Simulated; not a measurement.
Al3CrN4

```
Al Cr N
1.0
     2.90199    0.00000    0.00000
     0.00000    2.90199    0.00000
     0.00000    0.00000    8.19624
Al Cr N
3 1 4
Direct
  0.50000 0.50000 0.25102
  0.00000 0.00000 0.50000
  0.50000 0.50000 0.74898
  0.00000 0.00000 0.00000
  0.00000 0.00000 0.25374
  0.50000 0.50000 0.50000
  0.00000 0.00000 0.74626
  0.50000 0.50000 0.00000
```

Space group P4/mmm; a structure generated by program, which may or may not match a known phase; spin-polarised.

These are results of DFT PBE, scalar-relativistic, plane waves, PAW, not measurements.

> What will maps of the valence pseudo-density, electron localisation function and spin density show?

Al–N (2.02 Å): ρ is about 0.53 e/Å³ halfway; the ELF peaks at about 0.85 in the valence shell of N, 0.8 Å from its nucleus, and is about 0.80 at the midpoint.
Cr–N (2.05 Å): the density is about 0.57 e/Å³ at the midpoint; the ELF peaks at about 0.80 in the valence shell of N, 0.7 Å from its nucleus, and is about 0.25 at the midpoint (no localised pair shows between them).
The largest spin moments sit on Cr: +2.3 μB in one cell of 8 atoms: parallel main moments, as they must be, since the calculation's own cell holds one magnetic site. The cell of the calculation (8 atoms) carries 2.9 μB of net spin moment.
Bader's partition of the density gives Al +2.48, Cr +1.52 and N −2.47 to −1.83 e.

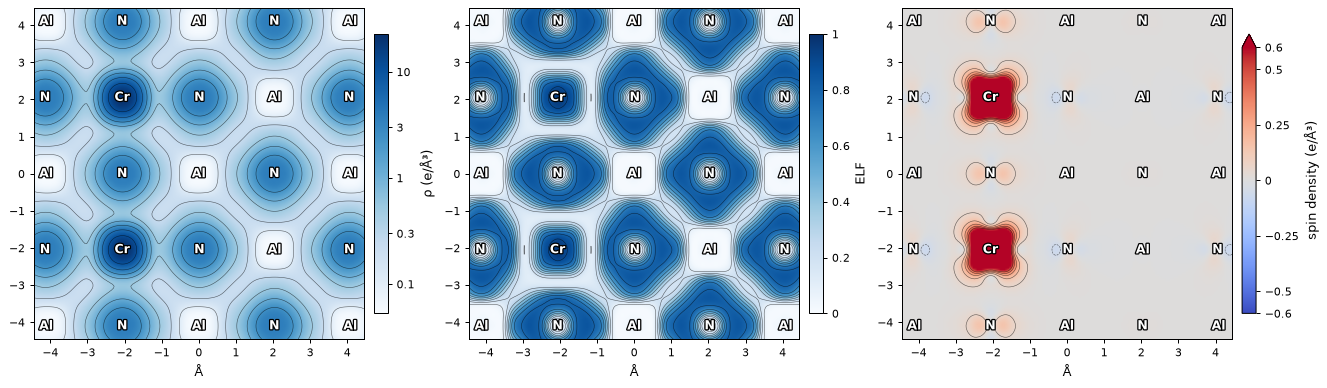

Computed valence pseudo-density, electron localisation function and spin density on the (11̄0) plane of the conventional cell, in this order. 

In a PAW calculation such maps are meaningful between the atoms, not at the nuclei.

Run time: the run behind this (8 atoms in its input, 3 SCF iterations) took 5.6 min on one thread of Intel Xeon at 2.5 GHz (Skylake/Cascade Lake), with a peak memory of 0.82 GiB. The command was `dft run input.yaml --threads 1 --pin off --max-ram 2560MiB --backend cpu --events-out ev --progress --plain --runs-dir out`. The host was shared, and the program was a development build.
